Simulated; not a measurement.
# GeS2 monolayer (2H): modes against uniaxial strain along the armchair direction, normal to a, with the width clamped

Wanted: the shifts of the zone-centre modes of GeS2 monolayer (2H) with strain.

Calculated with an electronic-structure code; DFT PBE, scalar-relativistic, plane waves, PAW; PAW set soft_1.

## Step 1: Starting point

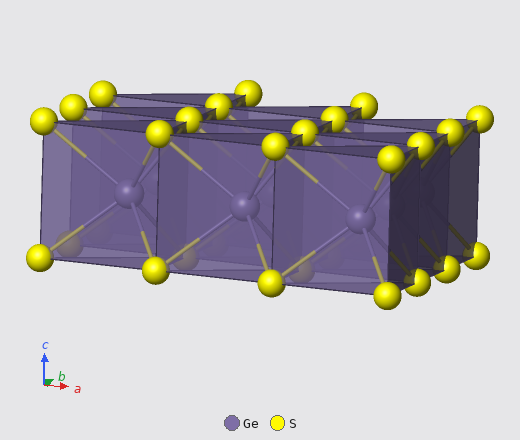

The cell as given, slightly off an axis (germanium purple, sulfur yellow). 3×3×1 cells are drawn. Some periodic images of atoms are drawn too.

The cell holds 3 atoms: 1 Ge and 2 S. Its edges and angles: a = 3.470 Å, b = 3.470 Å, c = 30.000 Å, α = 90.0°, β = 90.0°, γ = 120.0°. Vacuum lies along c. The height across the vacuum is the one that the program set for its solve, not the one typed.

## Step 2: Relaxation

The cell and atoms are relaxed, since residual forces and stress would shift the frequencies. The program lengthens the typed cell of 20.0 Å along the normal to 30.0 Å, as its cut-off of the electrostatics needs, and moves no atom.

input.yaml reads:

```yaml
crystal:
  lattice:
    - [3.47, 0.0, 0.0]
    - [-1.735, 3.00511, 0.0]
    - [0.0, 0.0, 20.0]
  atoms:
    - { symbol: Ge, position: [0.333333, 0.666667, 0.5] }
    - { symbol: S, position: [0.666667, 0.333333, 0.5775] }
    - { symbol: S, position: [0.666667, 0.333333, 0.4225] }
  periodic: [true, true, false]
kpoints:
  mp_grid: { grid: [15, 15, 1] }
hamiltonian:
  xc: pbe
  pseudopotentials: { kind: paw, paw: { folder: soft_1 } }
scf:
  occupations: { method: gaussian, width: 0.1 }
output:
  forces: true
  stress: true
  eigenvalues: true
  write_density: true
  write_potential: true
  elf: true
  volumetric_format: npy
relax:
  adjacent_minimum: "off"
  f_tol: 0.005
  max_steps: 80
  cell: { stress_2d_tol: 0.02 }
```

Started as:

```bash
dft run input.yaml --threads 4 --pin off --max-ram 16384MiB --backend cpu --events-out ev --progress --plain --runs-dir out
```

Numbers of over 12 decimals in the logs are rounded to 6 here.

Log:

```text
Warning: crystal.periodic: the lattice vector that does not repeat stood 0.000° off the slab's normal, 20.000 Å along it as the deck builds it. The run solves the slab on a vector along the normal, 30.000 Å long, with every atom where it was (on the deck's vector they left 16.90 Å outside them, and the widest stretch free of ions among them is 1.55 Å). A fractional position that the run reports is one of the run's ce [...]
Warning: the atoms were moved onto the symmetric positions of the space group found under crystal.symmetry.tolerance 1.0e-5 (fractional; no operation is sought that the atoms, as they stand in a round, miss by more than twice it, and no atom is moved by as much as it), and the run uses the moved positions. Before a round's move an operation carried an atom to 4.63e-6 Å from where it should land, the largest such dist [...]
crystal.periodic: the lattice vector that does not repeat stood 0.000° off the slab's normal, 20.000 Å along it as the deck builds it. The run solves the slab on a vector along the normal, 30.000 Å long, with every atom where it was (on the deck's vector they left 16.90 Å outside them, and the widest stretch free of ions among them is 1.55 Å). A fractional position that the run reports is one of the run's cell, which [...]
Engine: dft, aarch64-unknown-linux-gnu
Pseudopotentials: kind: paw
Pseudopotential: Ge, paw, valence charge 14, recommended cutoff 420 eV (normal), soft_1/Ge.paw
Pseudopotential: S, paw, valence charge 6, recommended cutoff 420 eV (normal), soft_1/S.paw
Functional definition: PBE
  parameter kappa = 0.804
  parameter beta = 0.066725
  exchange = pbe_x(kappa = kappa, mu = beta*pi^2/3)
  correlation = pbe_c(beta = beta)
Crystal: 3 atoms, lattice volume = 312.832 Å³
Basis set: ecut = 420 eV, 6083 PW (Γ), exchange–correlation on 48×48×432 points (8 copies of the dense FFT grid, shifted against one another)
Bands: 17, of which v1, the nominal top of the filled ones, is band 13 counted from 1 (12 counted from 0)
Symmetry: 12 space group operations
Space group: P-6m2 (ITA 187), of the structure as read, at distance tolerance 6.8e-5 Å
k-points: 27 of 225 (time reversal used)
Non-local potential: Ge, projectors of the file, l = 0: 2, l = 1: 2, l = 2: 3, l = 3: 1
Non-local potential: S, projectors of the file, l = 0: 2, l = 1: 2, l = 2: 1
PAW form: soft (Blöchl's): semilocal exchange-correlation on the pseudo side does not see the compensation charge
PAW one-centre angular grid: Ge, 590 points (default); XC on 64 Gauss nodes
PAW one-centre angular grid: S, 110 points (default); XC on 64 Gauss nodes
Initial density: superposition of atomic densities (neutral atoms: chi_scale 0, normalization atom)
Initial wavefunctions: pseudopotential atomic-orbital guess
Functional: x = pbe(κ = 0.804, μ = 0.219515), c = pbe(β = 0.066725)
SCF iter   1: F=—  HF=-6098.987786 eV  |F-HF|=—  |Δ(HF+E_count)|=         —  Δρ=1.99e-2  dr2=1.62e0  ethr=3.10e-3  ⟨swp⟩=13.7  Hψ=4167  notcnv=0
preconditioner: auto → LDOS  [insulator: Δε(μ)=0.178 eV  Ē_g=9.449 eV  σ=0.100 eV  W_gap=0.79  n_scr=16 (ndim 8)  ℏωp=8.4 eV  f_vac=0.763  D(μ)=0.24/eV (n_scr^D=2)  ε∞_Penn≈1.8  β→1.0]
SCF iter   2: F=—  HF=-6099.309147 eV  |F-HF|=—  |Δ(HF+E_count)|=   3.21e-1  Δρ=1.83e-2  dr2=2.90e0  ethr=3.10e-3  ⟨swp⟩=5.1  Hψ=1514  notcnv=0
SCF iter   3: F=—  HF=-6098.577979 eV  |F-HF|=—  |Δ(HF+E_count)|=   7.31e-1  Δρ=2.41e-3  dr2=1.47e-2  ethr=3.10e-3  ⟨swp⟩=5.0  Hψ=1513  notcnv=0
SCF iter   4: F=—  HF=-6098.579942 eV  |F-HF|=—  |Δ(HF+E_count)|=   1.96e-3  Δρ=5.92e-4  dr2=2.66e-3  ethr=5.65e-5  ⟨swp⟩=2.7  Hψ=998  notcnv=0
SCF iter   5: F=—  HF=-6098.579320 eV  |F-HF|=—  |Δ(HF+E_count)|=   6.21e-4  Δρ=1.12e-4  dr2=2.95e-5  ethr=1.02e-5  ⟨swp⟩=2.6  Hψ=880  notcnv=0
SCF iter   6: F=—  HF=-6098.579422 eV  |F-HF|=—  |Δ(HF+E_count)|=   1.02e-4  Δρ=3.68e-5  dr2=3.37e-6  ethr=1.14e-7  ⟨swp⟩=4.0  Hψ=1145  notcnv=0
SCF iter   7: F=—  HF=-6098.579427 eV  |F-HF|=—  |Δ(HF+E_count)|=   4.45e-6  Δρ=8.60e-6  dr2=3.55e-7  ethr=1.30e-8  ⟨swp⟩=2.4  Hψ=868  notcnv=0
SCF iter   8: F=-6098.579427 eV  HF=-6098.579427 eV  |F-HF|=1.73e-7  |Δ(HF+E_count)|=   4.49e-7  Δρ=1.72e-6  dr2=7.09e-9  ethr=3.85e-10  ⟨swp⟩=21.2  Hψ=5733  notcnv=0
SCF 1 converged in 8 iterations: F = -6098.579427 eV  dr2 = 7.09e-9
  greatest PAW one-centre occupation: 0.999 electrons in one spin orbital (limit 2), on the Ge atom at site 0 (counted from 0), in its partial waves of l = 2
relax step   1: F+E_penalty+E_count = -6098.57942742 eV  Δ(F+E_penalty+E_count) = +0.000e0 eV  max|allowed force component| = 2.683e-1 eV/Å  Δτ_max = 0.0000 Å  P = -2.793 N/m  Ω = 312.832 Å³  fix = [c, alpha, beta]  reactions: c -0.000 N/m  (8 SCF iters, dr2 threshold 1.00e-7 eV, accepted)
Crystal: 3 atoms, lattice volume = 299.596 Å³
Basis set: ecut = 420 eV, 5909 PW (Γ), exchange–correlation on 48×48×432 points (8 copies of the dense FFT grid, shifted against one another)
Initial density: handed on by an earlier stage of this run
Initial wavefunctions: those handed on with the density
iter 1 solved again at ethr=1.85e-5 eV; its pass at ethr=3.10e-3 eV (dr2=4.81e-3 eV) is discarded
SCF iter   1: F=—  HF=-6098.626426 eV  |F-HF|=—  |Δ(HF+E_count)|=         —  Δρ=9.41e-4  dr2=5.89e-3  ethr=1.85e-5  ⟨swp⟩=3.7  Hψ=4314  notcnv=0
preconditioner: auto → LDOS  [metal: Δε(μ)=0.080 eV  Ē_g=9.385 eV  σ=0.100 eV  W_gap=0.38  n_scr=16 (ndim 8)  ℏωp=8.6 eV  f_vac=0.765  D(μ)=1.22/eV (n_scr^D=8)  β→1.0]
SCF iter   2: F=—  HF=-6098.626089 eV  |F-HF|=—  |Δ(HF+E_count)|=   3.38e-4  Δρ=7.51e-4  dr2=5.05e-3  ethr=1.85e-5  ⟨swp⟩=4.0  Hψ=1063  notcnv=0
SCF iter   3: F=—  HF=-6098.624934 eV  |F-HF|=—  |Δ(HF+E_count)|=   1.16e-3  Δρ=1.12e-4  dr2=9.66e-5  ethr=1.85e-5  ⟨swp⟩=3.0  Hψ=721  notcnv=0
SCF iter   4: F=—  HF=-6098.624968 eV  |F-HF|=—  |Δ(HF+E_count)|=   3.45e-5  Δρ=2.82e-5  dr2=2.13e-6  ethr=3.72e-7  ⟨swp⟩=3.7  Hψ=1103  notcnv=0
SCF iter   5: F=—  HF=-6098.624969 eV  |F-HF|=—  |Δ(HF+E_count)|=   4.89e-7  Δρ=1.14e-5  dr2=4.03e-7  ethr=1.15e-9  ⟨swp⟩=21.2  Hψ=6479  notcnv=0
SCF iter   6: F=-6098.624969 eV  HF=-6098.624969 eV  |F-HF|=1.37e-7  |Δ(HF+E_count)|=   7.21e-7  Δρ=2.81e-6  dr2=1.77e-8  ethr=1.15e-9  ⟨swp⟩=14.6  Hψ=4602  notcnv=0
SCF 2 converged in 6 iterations: F = -6098.624969 eV  dr2 = 1.77e-8
relax step   2: F+E_penalty+E_count = -6098.62496938 eV  Δ(F+E_penalty+E_count) = -4.554e-2 eV  max|allowed force component| = 2.652e-1 eV/Å  Δτ_max = 0.0023 Å  P = -0.491 N/m  Ω = 299.596 Å³  energy of the carried Pulay correction = +4.088e-4 eV  fix = [c, alpha, beta]  reactions: c -0.000 N/m  (6 SCF iters, dr2 threshold 3.00e-7 eV, accepted)
Crystal: 3 atoms, lattice volume = 297.209 Å³
Basis set: ecut = 420 eV, 5825 PW (Γ), exchange–correlation on 48×48×432 points (8 copies of the dense FFT grid, shifted against one another)
iter 1 solved again at ethr=4.10e-5 eV; its pass at ethr=3.10e-3 eV (dr2=1.07e-2 eV) is discarded
SCF iter   1: F=—  HF=-6098.592570 eV  |F-HF|=—  |Δ(HF+E_count)|=         —  Δρ=2.15e-3  dr2=1.02e-2  ethr=4.10e-5  ⟨swp⟩=3.1  Hψ=3961  notcnv=0
preconditioner: auto → LDOS  [metal: Δε(μ)=0.052 eV  Ē_g=9.659 eV  σ=0.100 eV  W_gap=0.27  n_scr=16 (ndim 8)  ℏωp=8.6 eV  f_vac=0.770  D(μ)=0.77/eV (n_scr^D=6)  β→1.0]
SCF iter   2: F=—  HF=-6098.590740 eV  |F-HF|=—  |Δ(HF+E_count)|=   1.83e-3  Δρ=6.95e-4  dr2=1.91e-3  ethr=3.91e-5  ⟨swp⟩=2.0  Hψ=674  notcnv=0
SCF iter   3: F=—  HF=-6098.590218 eV  |F-HF|=—  |Δ(HF+E_count)|=   5.22e-4  Δρ=1.59e-4  dr2=2.06e-4  ethr=7.36e-6  ⟨swp⟩=3.3  Hψ=880  notcnv=0
SCF iter   4: F=—  HF=-6098.590205 eV  |F-HF|=—  |Δ(HF+E_count)|=   1.38e-5  Δρ=3.86e-5  dr2=1.15e-5  ethr=7.94e-7  ⟨swp⟩=2.9  Hψ=771  notcnv=0
SCF iter   5: F=—  HF=-6098.590203 eV  |F-HF|=—  |Δ(HF+E_count)|=   1.56e-6  Δρ=9.03e-6  dr2=3.09e-7  ethr=4.44e-8  ⟨swp⟩=3.3  Hψ=916  notcnv=0
SCF iter   6: F=-6098.590203 eV  HF=-6098.590203 eV  |F-HF|=7.88e-8  |Δ(HF+E_count)|=   1.77e-7  Δρ=2.84e-6  dr2=2.24e-8  ethr=1.15e-9  ⟨swp⟩=20.0  Hψ=5610  notcnv=0
SCF 3 converged in 6 iterations: F = -6098.590203 eV  dr2 = 2.24e-8
relax step   3: F+E_penalty+E_count = -6098.59020332 eV  Δ(F+E_penalty+E_count) = +3.477e-2 eV  max|allowed force component| = 8.606e-1 eV/Å  Δτ_max = 0.0668 Å  P = +0.317 N/m  Ω = 297.209 Å³  energy of the carried Pulay correction = +4.844e-4 eV  fix = [c, alpha, beta]  (6 SCF iters, dr2 threshold 3.00e-7 eV, rejected (line search))
[...]
relax step   4: F+E_penalty+E_count = -6098.63073574 eV  Δ(F+E_penalty+E_count) = -5.766e-3 eV  max|allowed force component| = 3.584e-2 eV/Å  Δτ_max = 0.0152 Å  P = +0.028 N/m  Ω = 297.378 Å³  energy of the carried Pulay correction = +4.790e-4 eV  fix = [c, alpha, beta]  reactions: c +0.000 N/m  (10 SCF iters, accepted)
[...]
relax step   5: F+E_penalty+E_count = -6098.63082254 eV  Δ(F+E_penalty+E_count) = -8.680e-5 eV  max|allowed force component| = 6.415e-4 eV/Å  Δτ_max = 0.0025 Å  P = -0.001 N/m  Ω = 297.582 Å³  energy of the carried Pulay correction = +4.725e-4 eV  fix = [c, alpha, beta]  reactions: c -0.000 N/m  (4 SCF iters, dr2 threshold 8.03e-8 eV, accepted)
Initial wavefunctions: pseudopotential atomic-orbital guess (no wavefunctions were taken with the density)
iter 1 solved again at ethr=1.09e-6 eV; its pass at ethr=3.10e-3 eV (dr2=2.83e-4 eV) is discarded
SCF iter   1: F=—  HF=-6098.630350 eV  |F-HF|=—  |Δ(HF+E_count)|=         —  Δρ=1.44e-5  dr2=2.12e-7  ethr=1.09e-6  ⟨swp⟩=4.9  Hψ=5986  notcnv=0
eigensolver tolerance schedule: the retry pair's looser diagonalisation over-reported the residual by 1332.11 of it (diagonalisation noise at 0.88 of the residual, at the tolerance the schedule requests for it); recorded, not acted on — ethr = c·dr2/N_el stays at c = 1.0e-1
SCF iter   2: F=—  HF=-6098.630364 eV  |F-HF|=—  |Δ(HF+E_count)|=   1.43e-5  Δρ=6.36e-6  dr2=3.14e-7  ethr=8.17e-10  ⟨swp⟩=5.0  Hψ=1557  notcnv=0
SCF iter   3: F=—  HF=-6098.630364 eV  |F-HF|=—  |Δ(HF+E_count)|=   8.23e-8  Δρ=1.89e-6  dr2=1.67e-8  ethr=8.17e-10  ⟨swp⟩=2.6  Hψ=869  notcnv=0
SCF iter   4: F=—  HF=-6098.630364 eV  |F-HF|=—  |Δ(HF+E_count)|=   5.08e-9  Δρ=5.03e-7  dr2=2.04e-9  ethr=6.44e-11  ⟨swp⟩=3.0  Hψ=992  notcnv=0
SCF iter   5: F=—  HF=-6098.630364 eV  |F-HF|=—  |Δ(HF+E_count)|=   5.26e-9  Δρ=9.56e-8  dr2=1.51e-11  ethr=7.85e-12  ⟨swp⟩=3.2  Hψ=865  notcnv=0
SCF iter   6: F=-6098.630364 eV  HF=-6098.630364 eV  |F-HF|=2.91e-10  |Δ(HF+E_count)|=   1.15e-9  Δρ=2.12e-8  dr2=8.58e-13  ethr=1.00e-12  ⟨swp⟩=14.5  Hψ=4010  notcnv=0
SCF 6 converged in 6 iterations: F = -6098.630364 eV  dr2 = 8.58e-13
relax step   6: F+E_penalty+E_count = -6098.63036435 eV  Δ(F+E_penalty+E_count) = +4.582e-4 eV  max|allowed force component| = 9.895e-4 eV/Å  Δτ_max = 0.0000 Å  P = -0.002 N/m  Ω = 297.582 Å³  fix = [c, alpha, beta]  reactions: c -0.000 N/m  stress off target by 2.19e-3 N/m on what of the cell is left free  SCF on the basis re-selected at this cell (its energy is not comparable with the rows above)  (6 SCF iters)
basis re-selected at this cell: Δ(F+E_penalty+E_count) = +4.582e-4 eV, ΔP = -0.001 N/m vs the last step (what re-selecting the basis moved, of the pressure what is left beyond the Pulay correction that the steps carried, after the strain that the cell walked since its last selection, with what the two solves' SCF thresholds leave and, on support functions, any second-order correction that the steps lacked; it is no m [...]
SCF converged after 6 iterations
Free energy (F): -6098.630364 eV
Harris-Foulkes:  -6098.630364 eV  (|F-HF|=2.91e-10)
Internal energy: -6098.624925 eV  (E = F + TS)
E sigma→0 (E₀):  -6098.627645 eV
Entropy (-TS):   -0.005439 eV (-1.813 meV/atom)
Fermi energy:    -5.974376 eV
--- Per-component energies (eV) ---
  E_band       = -499.193833
  E_kinetic    = 301.590136
  E_local      = -40448.389988  (includes V_loc(G=0)·N_el)
  E_nonlocal   = 289.451326
  E_hartree    = 19950.752236
  E_xc         = -246.971395
  E_vxc        = -227.365650  (∫ρ·V_xc dr)
  E_paw        = -3233.424475  (= ΣΔE_a)
  E_vpaw       = -315.984187  (= ΣTr[D̂ρ^β])
  E_aug_tail   = 0.000016  (compensation charges beyond the density's cutoff)
  E_ewald      = 17288.367218
  E_smearing   = -0.005439  (= −TS)
  E_closure    = -0.000000  (closes the sum)
  Σ components = -6098.630364   (vs F -6098.630364, Δ=0.00e0)
--- Forces (eV/Å), atoms counted from 1 ---
  atom   1  Ge    -0.00000000     0.00000000     0.00000000
  atom   2  S      0.00000000     0.00000000     0.00098954
  atom   3  S      0.00000000     0.00000000    -0.00098954
  max |Σ_I F_I| component: 7.86e-17 eV/Å
--- 2D stress c σ (N/m, compression-positive) ---
       -0.002185       0.000000       0.000000
        0.000000      -0.002185       0.000000
        0.000000       0.000000       0.000000
  P = ½ c Tr σ = -0.0022 N/m
--- Band table (eV; the first three rows and the last of 27) ---
  k-point 0: bands = [... 9 lower, -6.9807, -6.9807, -5.8632, -5.8632, -5.0447, -1.7091, -1.7091, -1.1777]
  k-point 1: bands = [... 9 lower, -7.5368, -7.0925, -6.1749, -5.9150, -4.6866, -1.8771 (-1.8771°), -1.5774, -0.9458]
  k-point 2: bands = [... 9 lower, -8.0027, -7.3785, -6.8676, -6.0556, -4.3319, -2.1501, -1.2623, -0.5124]
  k-point 26: bands = [... 9 lower, -10.4705, -9.7673, -8.9382, -6.3408, -5.1439, -3.3947, 0.1104, 1.0132]
  ° read free of the cell's end (the report's vacuum.weakly_bound_levels)
--- Relaxed structure (5 steps of the walk, 4 accepted, 1 SCFs on fresh bases) ---
  F+E_penalty+E_count = -6098.63036435 eV   max|allowed force component| = 9.895e-4 eV/Å   (the final SCF, on the basis selected at the relaxed cell)
  cell:  # Å, volume = 297.5819 Å³
    - [3.384366, 0, 0.0]
    - [-1.692183, 2.930947, 0.0]
    - [0.0, 0.0, 30.0]
  atoms:
    - { symbol: Ge, position: [0.333333, 0.666667, 0.333333] }
    - { symbol: S, position: [0.666667, 0.333333, 0.384487] }
    - { symbol: S, position: [0.666667, 0.333333, 0.282180] }
```

Elapsed: 31 s, on 4 threads of Arm Neoverse V1, shared host; peak memory 0.62 GiB.

The steps of the relaxation:

| step | energy less that of the first step (eV) | largest force component (eV/Å) | volume (Å³) |
| --- | --- | --- | --- |
| 1 | 0.0000 | 0.2683 | 312.83 |
| 2 | -0.0455 | 0.2652 | 299.60 |
| 3 | -0.0108 | 0.8606 | 297.21 |
| 4 | -0.0513 | 0.0358 | 297.38 |
| 5 | -0.0514 | 0.0006 | 297.58 |
| 6* | -0.0509 | 0.0010 | 297.58 |

Relaxation steps marked * repeat the geometry before them on a plane-wave basis chosen anew for their cell, so energy and pressure can jump there. Relaxation step 3 was tried and not accepted.

The run keeps the 12 symmetry operations that it works with, so distortions that break them were not tested.

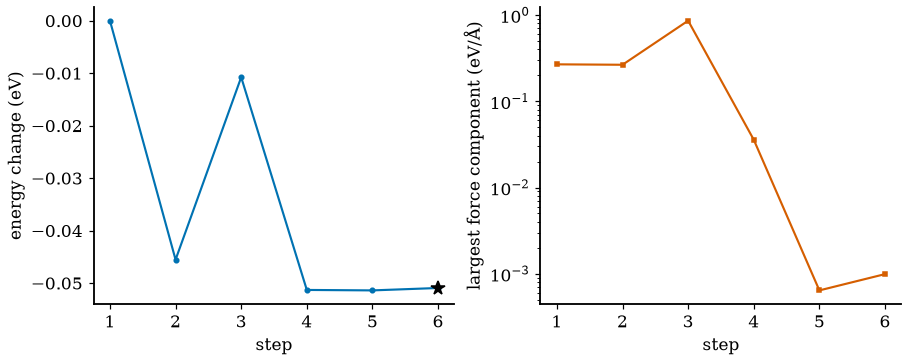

Energy and largest force along the relaxation. Stars mark steps on a basis chosen anew.

| cell as run | before | after | change |
| --- | --- | --- | --- |
| a (Å) | 3.470 | 3.384 | -2.5 % |
| b (Å) | 3.470 | 3.384 | -2.5 % |

The atoms that moved most (Å, along periodic axes as changes of fractional coordinates times the final cell, across vacuum about the mean position):

| atom | dx | dy | dz | length |
| --- | --- | --- | --- | --- |
| S2 | 0.000 | 0.000 | -0.015 | 0.015 |
| S3 | 0.000 | 0.000 | 0.015 | 0.015 |

Final coordinates:

```cif
data_structure
_symmetry_space_group_name_H-M 'P 1'
_symmetry_Int_Tables_number 1
_cell_length_a 3.3844
_cell_length_b 3.3844
_cell_length_c 30.0000
_cell_angle_alpha 90.000
_cell_angle_beta 90.000
_cell_angle_gamma 120.000
_cell_volume 297.58
loop_
_atom_site_label
_atom_site_type_symbol
_atom_site_fract_x
_atom_site_fract_y
_atom_site_fract_z
_atom_site_occupancy
Ge1 Ge 0.33333 0.66667 0.33333 1
S2 S 0.66667 0.33333 0.38449 1
S3 S 0.66667 0.33333 0.28218 1
```

This step gave:

| Item | Value |
| --- | --- |
| gap on the k-mesh | 0 eV |
| area per atom | 3.306 Å² |

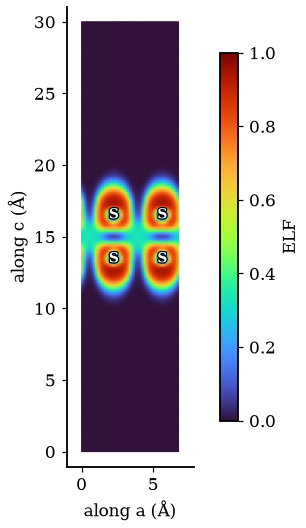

ELF in the ac plane at fractional y = 0.333, with atoms of S within 0.2 Å of it. It is the smooth field of the valence electrons, not physical close to the nuclei.

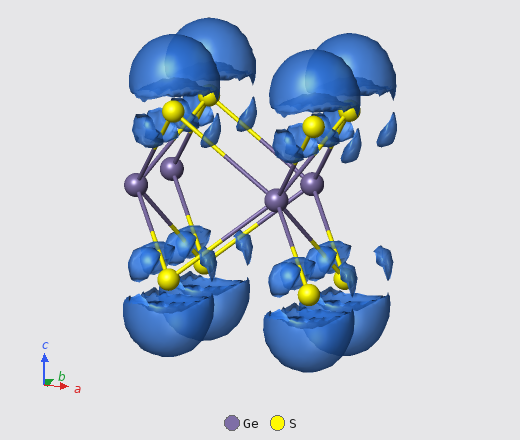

Surface of ELF = 0.85. 2×2×1 cells are drawn.

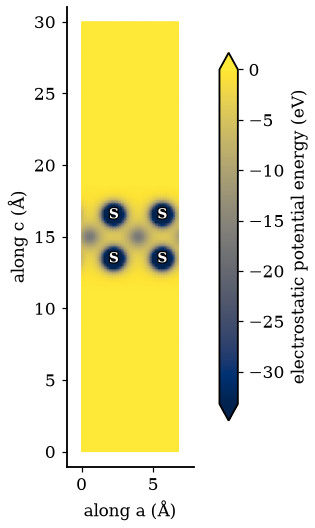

Electrostatic potential energy in the ac plane at fractional y = 0.333, with atoms of S within 0.2 Å of it. With pseudopotentials it is smooth inside the atoms' cores, unlike the true potential.

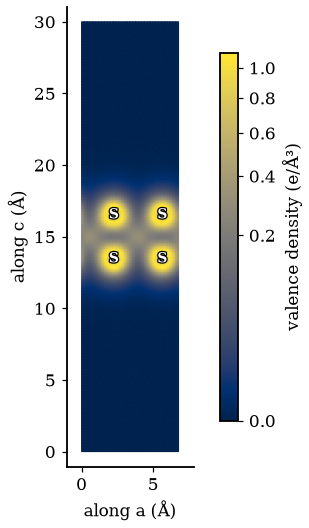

Valence density in the ac plane at fractional y = 0.333, with atoms of S within 0.2 Å of it. It is the smooth field of the valence electrons, not physical close to the nuclei. The colour scale is stretched toward low values.

The cell shrank by 2.5 % in its periodic edges. First to last step the energy falls by 0.051 eV, across changes of basis; the largest move, 0.015 Å, is that of S2 and 1 other atom alike.

(Continued in part 2 of 3.)

[Logs are printed without paths, hosts, clocks, repeated set-up lines and the standing remarks that a program may print on its own settings, such as how far it seeks lower states.]

[Hosts, paths, dates, database ids (printed as entryN), source tags and the programs' standing remarks are cut or masked in the printed files.]
